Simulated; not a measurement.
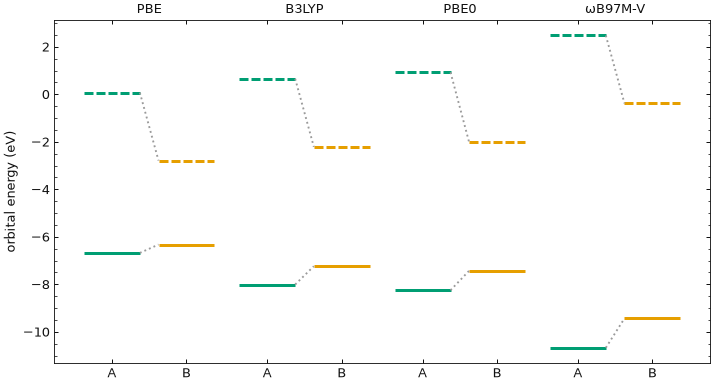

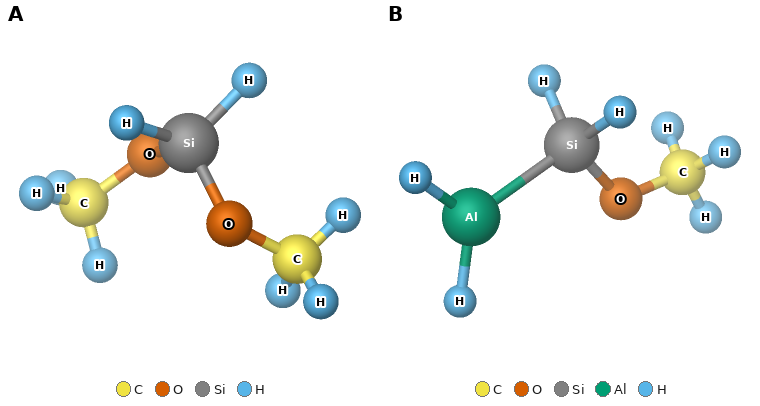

One change: A, C₂H₈O₂Si (SMILES CO[SiH2]OC), becomes B, CH₇AlOSi (SMILES CO[SiH2][AlH2]). CH₃O (bound through O) on Si is replaced by AlH₂. HOMO (solid) and LUMO (dashed) computed in def2-TZVPP at PBE0-D4/def2-TZVP geometries, both minima by their frequencies, gas phase. Empty levels above zero depend strongly on the basis.

What does the change do to HOMO and LUMO?

PBE: the HOMO rises by 0.35 eV, the LUMO falls by 2.86 eV, and the separation goes from 6.75 to 3.54 eV. B3LYP: the HOMO rises by 0.77 eV, the LUMO falls by 2.87 eV, and the separation goes from 8.66 to 5.03 eV. PBE0: the HOMO rises by 0.82 eV, the LUMO falls by 2.95 eV, and the separation goes from 9.18 to 5.40 eV. ωB97M-V: the HOMO rises by 1.24 eV, the LUMO falls by 2.86 eV, and the separation goes from 13.15 to 9.05 eV.

Do the functionals agree on the effect?

They agree on the direction for both levels; the HOMO shift lies between 0.35 and 1.24 eV and the LUMO shift between −2.95 and −2.86 eV, while the separations themselves differ by up to 6.4 eV between functionals.

Note: one conformer of each flexible molecule.
